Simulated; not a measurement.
A series of calculations on Si₂H₄O

**1. Relaxation**

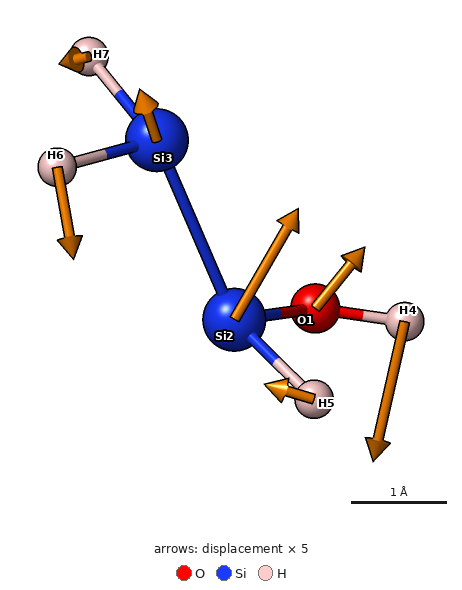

A relaxation of Si2H4O. The starting structure is drawn; orange arrows show the displacements, magnified 5 times. The two geometries are superimposed by the best rigid fit.

Style: ball-and-stick. Shown from a free direction.

All numbers below come from RKS PBE0-D4/def2-TZVP. Settings: force threshold 0.005 eV/Å; at most 200 steps.

> What happened in the run?

The energy falls by 3.56 kcal/mol in 8 accepted moves (10 points after the start). Largest force component: 0.6 eV/Å at the start, 0.0031 eV/Å at the end. The line search rejected the trial steps at points 5, 7 of the run, counted from 0. H4 moves most after the best rigid fit: 0.31 Å. By element the largest moves are H 0.31 Å, Si 0.27 Å, O 0.17 Å. Among the contacts that change: Si2–H5 1.478 → 1.493 Å, Si2–Si3 2.211 → 2.197 Å, O1–Si2 1.632 → 1.638 Å, O1–H4 0.955 → 0.959 Å. Bond angles that change, for instance: O1–Si2–Si3 116.1° → 123.9°, H6–Si3–H7 101.8° → 109.2°, Si2–Si3–H6 110.2° → 103.3°. Among other motions, groups turn about O1–Si2 by about 25°. The run took about 40 core-seconds on a shared host.

**2. Scan**

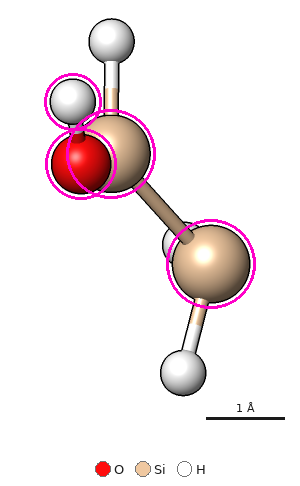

A scan of Si$_{2}$H$_{4}$O: the H4–O1–Si2–Si3 dihedral angle is varied, with the rest of the molecule carried along rigidly. The picture shows the minimum geometry. The ringed atoms are those of the scanned coordinate. Style: ball-and-stick. Shown almost along the central bond.

Computed with an electronic-structure code: CCSD(T), r2SCAN-D4, basis def2-TZVPP, on geometries moved rigidly from the minimum at PBE0-D4/def2-TZVP. Coupled cluster with a frozen core. Energies are counted from the PBE0-D4/def2-TZVP minimum geometry at the same level.

```xyz
7

O    -1.4685   -1.0607   -0.5826
Si   -0.4659    0.2092   -0.3272
Si    1.3481    0.1111    0.9091
H    -2.4071   -0.8857   -0.6731
H    -1.2629    1.4698   -0.3992
H     2.1414    1.2923    0.4510
H     2.1150   -1.1360    0.6221
```

**Predict the energy profile (the dihedral: 9.9, 39.9, 69.9, 99.9, 129.9, 145.9, 159.9, 189.9, 219.9, 249.9, 279.9, 309.9, 339.9°).**

Energies in meV.

```tsv
dihedral angle (°)	CCSD(T)	r2SCAN-D4
9.9	42.5	30.6
39.9	112.7	114.5
69.9	118.5	134.6
99.9	60.8	77.3
129.9	6.8	12.9
145.9	0.0	0.0
159.9	9.5	5.2
189.9	66.8	59.3
219.9	130.0	126.8
249.9	134.8	135.4
279.9	67.0	65.1
309.9	−8.7	−17.6
339.9	−19.4	−33.9
```

With CCSD(T): of the computed points the lowest is at the dihedral 339.9°, −19.4 meV. Further local minima among the points: 145.9° (0.0 meV). Local maxima lie at 69.9° (118.5 meV), 249.9° (134.8 meV). The highest point, at 249.9°, lies 154.2 meV above the lowest and gives an upper estimate of the barrier to rotation, since the rotor is rigid. At 249.9° the levels give CCSD(T) 134.8 meV, r2SCAN-D4 135.4 meV. At 9.9° to 339.9° the mean-field solution behind CCSD(T) isn't stable (a lower one of broken symmetry exists), so those energies are less reliable.

**3. Scan**

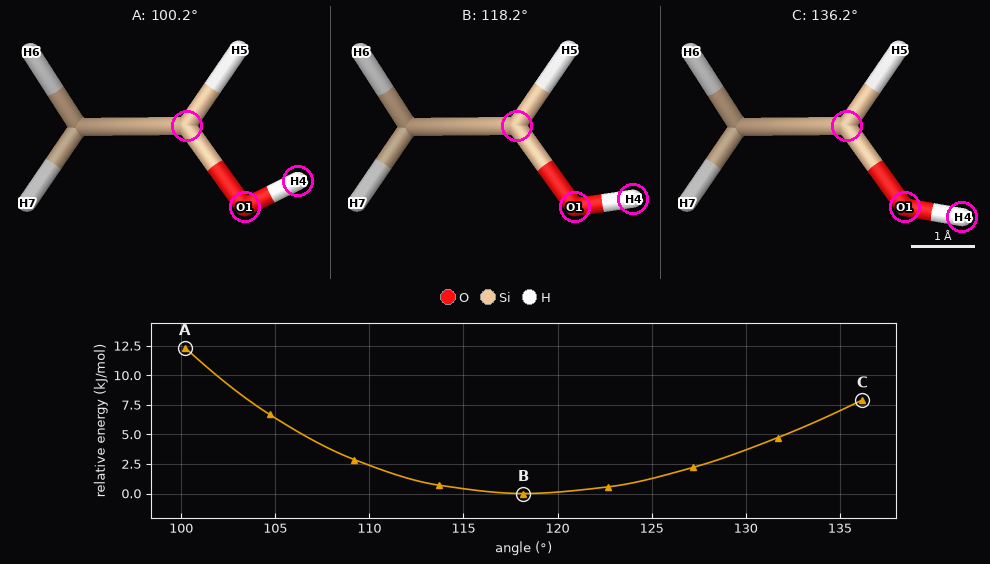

A scan of Si2H4O: one H–O–Si angle is varied, with the rest of the molecule carried along rigidly. The lettered frames are marked on the plot. A stick model, seen onto the plane of the angle. The ringed atoms are those of the scanned coordinate.

Single-point energies from the program with PBE0-D4 in the def2-TZVPP basis, on geometries moved rigidly from the minimum at PBE0-D4/def2-TZVP. Energies are counted from the PBE0-D4/def2-TZVP minimum geometry at the same level.

> What does the scan show?

Of the computed points the lowest is at the angle 118.2°, 0.0 kJ/mol. The end points stand at 12.4 kJ/mol (100.2°) and 7.9 kJ/mol (136.2°). The curvature at the lowest point is about 2.1 eV/rad².
